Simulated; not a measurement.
Geometry relaxation of C$_{4}$H$_{15}$GeNSi (part 3 of 3)

The same run, continued: C$_{4}$H$_{15}$GeNSi, SMILES C[SiH2][N]([GeH3])C(C)C; RKS PBE-D4/def2-SVP. The geometry: force-field start.

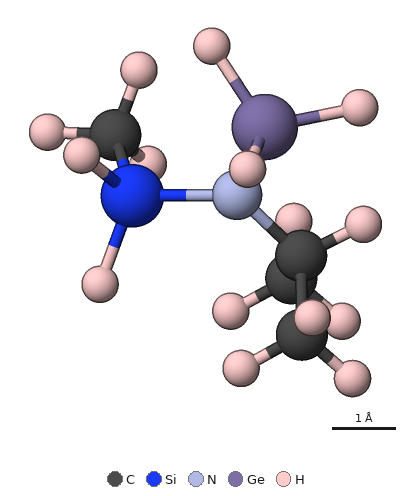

*The geometry at step 22 of the log (ball-and-stick view, seen at a tilt).*

### Trajectory as extended XYZ, continued
```
22
Properties=species:S:1:pos:R:3:forces:R:3 step=18 energy=-70245.00164
C    -1.1396   -2.2852   -1.3828   -0.0046  -0.0083   0.0076
Si    0.4355   -1.5101   -0.6773    0.0039   0.0433   0.0299
N     0.1537   -0.2091    0.4797    0.0008   0.0086  -0.1053
Ge    0.1080   -0.6375    2.2934   -0.0891  -0.0280   0.0413
C    -0.1209    1.2079    0.1489   -0.0136   0.0162   0.0514
C    -0.3680    1.4260   -1.3483    0.0065  -0.0284  -0.0436
C     1.0050    2.1310    0.6508    0.0381  -0.0511   0.0067
H    -0.8903   -3.1351   -2.0524    0.0078   0.0020   0.0056
H    -1.7810   -2.6698   -0.5629    0.0141   0.0040  -0.0062
H    -1.7367   -1.5564   -1.9663   -0.0014   0.0183  -0.0163
H     1.1807   -2.5749    0.0847    0.0063  -0.0091   0.0124
H     1.3185   -1.0598   -1.8147   -0.0124  -0.0006   0.0135
H    -0.2763   -2.1365    2.4212    0.0399   0.0303   0.0116
H     1.4664   -0.3752    3.0084   -0.0165  -0.0143   0.0116
H    -0.9971    0.2560    2.9346    0.0559  -0.0094  -0.0057
H    -1.0621    1.5100    0.6793    0.0982  -0.0255  -0.0366
H    -1.1814    0.7747   -1.7348    0.0521   0.0434   0.0531
H    -0.6695    2.4765   -1.5312    0.0034   0.0042  -0.0093
H     0.5479    1.2317   -1.9474   -0.0660   0.0085   0.0532
H     1.9637    1.8879    0.1388   -0.1082   0.0220   0.0496
H     0.7616    3.1975    0.4612    0.0176  -0.0177  -0.0095
H     1.1726    2.0207    1.7459   -0.0327  -0.0084  -0.1149
22
Properties=species:S:1:pos:R:3:forces:R:3 step=19 energy=-70245.00665
C    -1.0677   -2.2946   -1.4266    0.0162  -0.0195   0.0253
Si    0.4627   -1.4903   -0.6521   -0.0369   0.0928   0.0118
N     0.0965   -0.2040    0.5026    0.0055   0.0348  -0.1505
Ge    0.0384   -0.6388    2.3122   -0.0585  -0.0212   0.1215
C    -0.1273    1.2246    0.1728    0.0097   0.0026   0.0666
C    -0.4688    1.4323   -1.3111   -0.0007  -0.0580  -0.0622
C     1.0758    2.1003    0.5904    0.0241  -0.1020  -0.0407
H    -0.7745   -3.1365   -2.0911   -0.0040   0.0363   0.0365
H    -1.7322   -2.6965   -0.6324    0.0329   0.0087  -0.0297
H    -1.6580   -1.5745   -2.0284    0.0210   0.0132  -0.0069
H     1.2042   -2.5432    0.1316   -0.0054  -0.0054   0.0057
H     1.3784   -1.0057   -1.7524   -0.0236  -0.0105   0.0446
H    -0.4007   -2.1260    2.4434    0.0327   0.0845  -0.0036
H     1.4064   -0.4375    3.0358   -0.0349  -0.0178  -0.0202
H    -1.0172    0.3120    2.9580    0.0496  -0.0548  -0.0258
H    -1.0178    1.5753    0.7643    0.1909  -0.0733  -0.1144
H    -1.3400    0.8120   -1.6286    0.1714   0.1107   0.1027
H    -0.7340    2.4948   -1.4885    0.0170  -0.0279  -0.0243
H     0.3965    1.1885   -1.9731   -0.1716   0.0373   0.1489
H     1.9903    1.8087    0.0186   -0.1987   0.0572   0.1052
H     0.8702    3.1774    0.4085    0.0232  -0.0529  -0.0307
H     1.3096    1.9920    1.6750   -0.0599  -0.0348  -0.1596
22
Properties=species:S:1:pos:R:3:forces:R:3 step=20 energy=-70245.01558
C    -1.0443   -2.2832   -1.4466    0.0369   0.0102   0.0235
Si    0.4731   -1.4842   -0.6391   -0.0543   0.0824   0.0233
N     0.0847   -0.2026    0.5143   -0.0133   0.0263  -0.1220
Ge    0.0222   -0.6356    2.3255   -0.0197  -0.0512   0.0820
C    -0.1292    1.2267    0.1802   -0.0061  -0.0455   0.0671
C    -0.5019    1.4295   -1.2940   -0.0477  -0.0479  -0.0755
C     1.0896    2.0872    0.5615    0.0552  -0.0402  -0.0092
H    -0.7388   -3.1265   -2.1029   -0.0048   0.0271   0.0261
H    -1.7281   -2.6813   -0.6675    0.0298   0.0080  -0.0221
H    -1.6166   -1.5600   -2.0626    0.0247   0.0028   0.0002
H     1.1984   -2.5417    0.1545   -0.0079   0.0034  -0.0014
H     1.4102   -0.9938   -1.7191   -0.0254  -0.0137   0.0438
H    -0.4127   -2.1226    2.4562    0.0049   0.0618  -0.0088
H     1.3938   -0.4530    3.0489   -0.0472   0.0184  -0.0186
H    -1.0345    0.3123    2.9713    0.0572  -0.0388  -0.0231
H    -0.9984    1.5923    0.7895    0.1250  -0.0717  -0.0856
H    -1.3961    0.8299   -1.5794    0.1346   0.0820   0.0691
H    -0.7421    2.4970   -1.4771    0.0188  -0.0345  -0.0268
H     0.3382    1.1535   -1.9729   -0.1294   0.0412   0.1139
H     1.9846    1.7763   -0.0257   -0.1220   0.0523   0.0750
H     0.8959    3.1649    0.3732    0.0227  -0.0371  -0.0328
H     1.3424    1.9851    1.6404   -0.0321  -0.0352  -0.0980
22
Properties=species:S:1:pos:R:3:forces:R:3 step=21 energy=-70245.03224
C    -0.9783   -2.2514   -1.5027    0.0489   0.0522   0.0391
Si    0.4995   -1.4697   -0.6056   -0.0738   0.0647   0.0023
N     0.0480   -0.2045    0.5425   -0.0024  -0.0165  -0.0798
Ge   -0.0179   -0.6370    2.3554    0.0150   0.0507   0.0159
C    -0.1338    1.2265    0.2012    0.0196  -0.0679   0.0196
C    -0.6001    1.4179   -1.2491   -0.0211  -0.0340   0.0030
C     1.1359    2.0472    0.4932   -0.0196  -0.0280  -0.0263
H    -0.6425   -3.0974   -2.1392   -0.0088   0.0078   0.0132
H    -1.7109   -2.6405   -0.7633    0.0452   0.0185  -0.0457
H    -1.5021   -1.5196   -2.1526    0.0374  -0.0267   0.0334
H     1.1819   -2.5390    0.2128   -0.0184   0.0154  -0.0181
H     1.4940   -0.9642   -1.6289   -0.0407  -0.0193   0.0524
H    -0.4811   -2.1117    2.4871    0.0229   0.0174   0.0081
H     1.3524   -0.4472    3.0792   -0.0285  -0.0372  -0.0187
H    -1.0495    0.3334    2.9986   -0.0128  -0.0139  -0.0085
H    -0.9475    1.6236    0.8582    0.0565  -0.0223  -0.0396
H    -1.5386    0.8572   -1.4535    0.1089   0.0615   0.0483
H    -0.7947    2.4923   -1.4449    0.0085  -0.0321  -0.0291
H     0.1764    1.0822   -1.9733   -0.0826   0.0351   0.0674
H     1.9814    1.6937   -0.1366   -0.0491   0.0262   0.0332
H     0.9754    3.1278    0.2942    0.0046  -0.0179  -0.0300
H     1.4426    1.9508    1.5562   -0.0096  -0.0337  -0.0402
22
Properties=species:S:1:pos:R:3:forces:R:3 step=22 energy=-70245.04382
C    -0.9051   -2.2094   -1.5634    0.0594   0.0599   0.0678
Si    0.5197   -1.4513   -0.5632   -0.0577  -0.0037  -0.0547
N     0.0034   -0.2041    0.5763    0.0290  -0.0138  -0.0285
Ge   -0.0616   -0.6248    2.3924    0.0316  -0.0234  -0.0293
C    -0.1400    1.2265    0.2228    0.0262   0.0037  -0.0167
C    -0.7008    1.4038   -1.1991    0.0399  -0.0580   0.0170
C     1.1821    2.0025    0.4128   -0.0459  -0.0945  -0.0324
H    -0.5393   -3.0575   -2.1807   -0.0091   0.0131   0.0267
H    -1.6908   -2.5893   -0.8746    0.0574   0.0213  -0.0651
H    -1.3714   -1.4667   -2.2438    0.0237  -0.0282   0.0429
H     1.1480   -2.5390    0.2763   -0.0228   0.0335  -0.0303
H     1.5769   -0.9330   -1.5195   -0.0700  -0.0221   0.0726
H    -0.5133   -2.0994    2.5344   -0.0381  -0.0190  -0.0070
H     1.3135   -0.4680    3.1107   -0.0021   0.0440   0.0065
H    -1.0940    0.3465    3.0292    0.0052   0.0051   0.0048
H    -0.8942    1.6628    0.9267    0.1055  -0.0162  -0.0891
H    -1.6777    0.8823   -1.3168    0.1611   0.0833   0.0356
H    -0.8515    2.4811   -1.4176   -0.0104  -0.0383  -0.0240
H     0.0074    1.0077   -1.9665   -0.1259   0.0626   0.1300
H     1.9722    1.6058   -0.2663   -0.1176   0.0445   0.0918
H     1.0539    3.0855    0.2013   -0.0090  -0.0335  -0.0150
H     1.5532    1.9082    1.4573   -0.0305  -0.0205  -0.1033
22
Properties=species:S:1:pos:R:3:forces:R:3 step=23 energy=-70245.04965
C    -0.8715   -2.1925   -1.5909    0.0561   0.0515   0.0742
Si    0.5277   -1.4495   -0.5451   -0.0642   0.0186  -0.0724
N    -0.0104   -0.2094    0.5920    0.0230  -0.0196  -0.0344
Ge   -0.0753   -0.6266    2.4084   -0.0232   0.0465  -0.0149
C    -0.1405    1.2207    0.2341    0.0343   0.0763  -0.0062
C    -0.7383    1.4021   -1.1704   -0.0228  -0.0993  -0.0193
C     1.1968    1.9775    0.3737   -0.0055  -0.1023  -0.0088
H    -0.4914   -3.0367   -2.2046   -0.0072   0.0120   0.0231
H    -1.6780   -2.5754   -0.9291    0.0505   0.0170  -0.0530
H    -1.3156   -1.4422   -2.2774    0.0214  -0.0236   0.0386
H     1.1342   -2.5456    0.2978   -0.0193   0.0247  -0.0219
H     1.6067   -0.9191   -1.4687   -0.0587  -0.0292   0.0539
H    -0.5453   -2.0965    2.5513    0.0277  -0.0044   0.0081
H     1.2932   -0.4343    3.1325   -0.0056  -0.0288  -0.0059
H    -1.1080    0.3487    3.0386   -0.0156   0.0071   0.0042
H    -0.8629    1.6796    0.9570    0.0911  -0.0599  -0.0909
H    -1.7307    0.9032   -1.2504    0.1608   0.0796   0.0079
H    -0.8688    2.4807   -1.3973   -0.0075  -0.0529  -0.0089
H    -0.0659    0.9789   -1.9558   -0.1147   0.0750   0.1359
H     1.9548    1.5644   -0.3309   -0.0919   0.0529   0.0885
H     1.0767    3.0606    0.1594   -0.0055  -0.0296  -0.0108
H     1.6027    1.8815    1.4044   -0.0232  -0.0116  -0.0870
22
Properties=species:S:1:pos:R:3:forces:R:3 step=24 energy=-70245.05487
C    -0.8513   -2.1816   -1.6051    0.0446   0.0430   0.0567
Si    0.5298   -1.4479   -0.5343   -0.0589   0.0094  -0.0373
N    -0.0163   -0.2096    0.5998    0.0050  -0.0369  -0.0235
Ge   -0.0908   -0.6192    2.4169   -0.0034   0.0105  -0.0001
C    -0.1368    1.2191    0.2378    0.0172   0.0699   0.0136
C    -0.7601    1.4020   -1.1526   -0.0271  -0.0530  -0.0088
C     1.2074    1.9612    0.3497   -0.0113  -0.0532  -0.0126
H    -0.4605   -3.0207   -2.2183    0.0000   0.0052   0.0086
H    -1.6683   -2.5711   -0.9624    0.0230   0.0069  -0.0209
H    -1.2842   -1.4262   -2.2915    0.0094  -0.0105   0.0134
H     1.1183   -2.5494    0.3113   -0.0048   0.0071  -0.0065
H     1.6221   -0.9174   -1.4371   -0.0267  -0.0123   0.0191
H    -0.5436   -2.0947    2.5640    0.0056   0.0109   0.0025
H     1.2757   -0.4254    3.1446   -0.0051  -0.0061  -0.0011
H    -1.1298    0.3541    3.0423   -0.0038  -0.0087  -0.0079
H    -0.8385    1.6888    0.9701    0.0349  -0.0404  -0.0355
H    -1.7529    0.9085   -1.2130    0.0660   0.0318   0.0061
H    -0.8911    2.4790   -1.3822   -0.0014  -0.0190  -0.0025
H    -0.1083    0.9742   -1.9472   -0.0343   0.0315   0.0465
H     1.9430    1.5431   -0.3706   -0.0204   0.0253   0.0285
H     1.0909    3.0443    0.1377    0.0038  -0.0033  -0.0088
H     1.6360    1.8593    1.3685   -0.0123  -0.0081  -0.0294
22
Properties=species:S:1:pos:R:3:forces:R:3 step=25 energy=-70245.05668
C    -0.8320   -2.1675   -1.6152    0.0135   0.0054   0.0214
Si    0.5328   -1.4450   -0.5245   -0.0326   0.0104  -0.0077
N    -0.0215   -0.2103    0.6075    0.0136  -0.0409   0.0024
Ge   -0.1057   -0.6144    2.4248   -0.0046  -0.0024   0.0015
C    -0.1322    1.2180    0.2426    0.0087   0.0220  -0.0148
C    -0.7818    1.3988   -1.1346   -0.0013   0.0045  -0.0115
C     1.2203    1.9447    0.3240   -0.0056  -0.0052  -0.0040
H    -0.4306   -3.0010   -2.2290   -0.0019   0.0004  -0.0012
H    -1.6570   -2.5642   -0.9891    0.0009  -0.0005  -0.0036
H    -1.2558   -1.4075   -2.3014    0.0032  -0.0027   0.0015
H     1.1093   -2.5511    0.3219    0.0030  -0.0039  -0.0007
H     1.6318   -0.9117   -1.4135    0.0073  -0.0007   0.0004
H    -0.5516   -2.0911    2.5757    0.0047   0.0005  -0.0023
H     1.2561   -0.4130    3.1595   -0.0078   0.0026   0.0029
H    -1.1569    0.3522    3.0394    0.0031  -0.0003  -0.0030
H    -0.8145    1.6945    0.9855    0.0045   0.0013   0.0031
H    -1.7724    0.9043   -1.1760   -0.0005  -0.0011   0.0057
H    -0.9191    2.4744   -1.3647    0.0002   0.0021  -0.0007
H    -0.1449    0.9723   -1.9395   -0.0029   0.0056   0.0072
H     1.9372    1.5211   -0.4103   -0.0099   0.0062   0.0067
H     1.1104    3.0288    0.1126    0.0051  -0.0035  -0.0009
H     1.6687    1.8379    1.3327   -0.0009   0.0005  -0.0025
22
Properties=species:S:1:pos:R:3:forces:R:3 step=26 energy=-70245.05695
C    -0.8240   -2.1671   -1.6173   -0.0018   0.0003  -0.0060
Si    0.5345   -1.4444   -0.5225    0.0062  -0.0086   0.0187
N    -0.0215   -0.2108    0.6089    0.0088  -0.0132  -0.0053
Ge   -0.1149   -0.6142    2.4257    0.0019   0.0011   0.0029
C    -0.1287    1.2185    0.2438   -0.0083   0.0179   0.0052
C    -0.7921    1.4033   -1.1261   -0.0004   0.0011  -0.0043
C     1.2270    1.9391    0.3127    0.0042   0.0003   0.0033
H    -0.4189   -2.9993   -2.2303   -0.0005   0.0006  -0.0007
H    -1.6519   -2.5658   -0.9965   -0.0007   0.0006   0.0034
H    -1.2450   -1.4071   -2.3048   -0.0051   0.0019  -0.0055
H     1.1078   -2.5524    0.3236    0.0015  -0.0041   0.0055
H     1.6409   -0.9133   -1.4035   -0.0020   0.0067  -0.0101
H    -0.5534   -2.0930    2.5754   -0.0011   0.0011  -0.0027
H     1.2405   -0.4056    3.1696    0.0000   0.0022   0.0007
H    -1.1710    0.3510    3.0339   -0.0051  -0.0043  -0.0031
H    -0.8007    1.6977    0.9940   -0.0011   0.0022   0.0028
H    -1.7830    0.9089   -1.1578   -0.0038  -0.0024   0.0011
H    -0.9314    2.4794   -1.3530    0.0012   0.0009   0.0038
H    -0.1634    0.9788   -1.9379    0.0027  -0.0043  -0.0054
H     1.9347    1.5136   -0.4286    0.0033  -0.0024  -0.0044
H     1.1204    3.0236    0.1026   -0.0001   0.0011   0.0004
H     1.6846    1.8293    1.3168    0.0000   0.0011  -0.0004
```

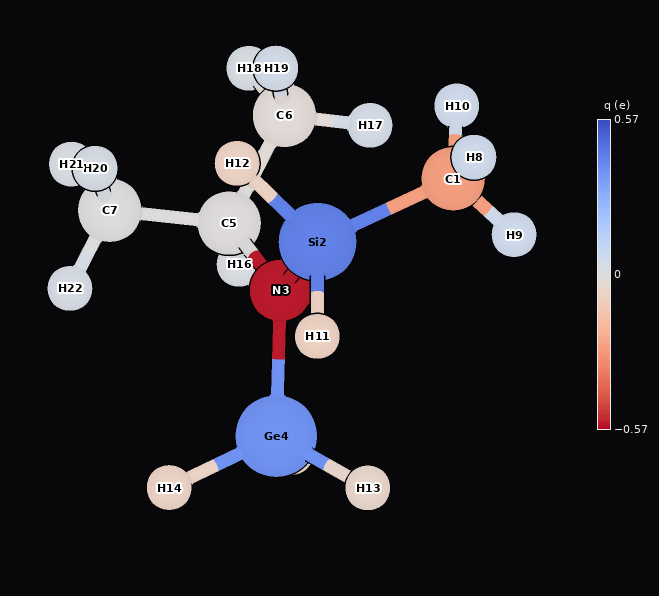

*Mulliken charges, as the colour of each atom (ball-and-stick view, seen at a tilt; atoms are numbered from 1 in the order of the input; Mulliken charges depend strongly on the basis).*

By element: C −0.27 to +0.01, Si +0.43, N −0.54, Ge +0.37 and H −0.08 to +0.06 e.

This output came from the following input.

### The input
```yaml
crystal:
  periodic: [false, false, false]
  atoms:
    - {symbol: C, position_ang: [-1.452400, -1.952200, -0.833800]}
    - {symbol: Si, position_ang: [0.348400, -1.661000, -0.766200]}
    - {symbol: N, position_ang: [0.759600, -0.232100, 0.251100]}
    - {symbol: Ge, position_ang: [0.508700, -0.767300, 2.026700]}
    - {symbol: C, position_ang: [0.040700, 0.992500, -0.100900]}
    - {symbol: C, position_ang: [0.282000, 1.430900, -1.551400]}
    - {symbol: C, position_ang: [0.498300, 2.180000, 0.817400]}
    - {symbol: H, position_ang: [-1.682800, -2.797300, -1.451100]}
    - {symbol: H, position_ang: [-1.902400, -2.019700, 0.220500]}
    - {symbol: H, position_ang: [-1.975600, -1.027500, -1.302200]}
    - {symbol: H, position_ang: [0.968000, -2.875500, -0.206600]}
    - {symbol: H, position_ang: [0.897200, -1.463800, -2.108700]}
    - {symbol: H, position_ang: [0.883900, -2.201200, 2.247900]}
    - {symbol: H, position_ang: [1.165200, 0.150500, 3.042700]}
    - {symbol: H, position_ang: [-1.090100, -0.716400, 2.309900]}
    - {symbol: H, position_ang: [-1.047000, 0.874400, 0.078700]}
    - {symbol: H, position_ang: [-0.202100, 0.743800, -2.253700]}
    - {symbol: H, position_ang: [-0.161000, 2.435800, -1.739600]}
    - {symbol: H, position_ang: [1.374600, 1.433800, -1.760600]}
    - {symbol: H, position_ang: [1.535500, 2.301700, 0.821800]}
    - {symbol: H, position_ang: [-0.004400, 3.137600, 0.444900]}
    - {symbol: H, position_ang: [0.146300, 2.003300, 1.841900]}
basis:
  gaussian: {orbitals: def2-SVP}
hamiltonian: {xc: pbe, dispersion: d4}
relax: {f_tol: 0.03, max_steps: 200}
```

Launched with:
```bash
dft run in.yaml --threads 4 --pin off --events-out ev --progress --plain --max-ram 66560MiB --backend cuda --devices 0, --max-vram 37GiB
```

### Summary

| quantity | value |
| --- | --- |
| outcome | converged |
| total energy | −70245.0570 eV |
| mean-field energy | −70244.4527 eV |
| dispersion energy | −0.6043 eV |
| SCF solution under orbital rotations | stable |
| largest force (length of the vector) at the end | 0.022 eV/Å |
| dipole moment | 0.96 D |
| hardware | 4 CPU threads and a GPU, shared host |
| wall time | 30 s (CPU time 61 s) |
| peak memory | 0.86 GiB |

Hardware used: one NVIDIA H100 GPU, with 4 threads of AMD EPYC 7R13. The machine and GPU were shared with other jobs. The program was a development build.
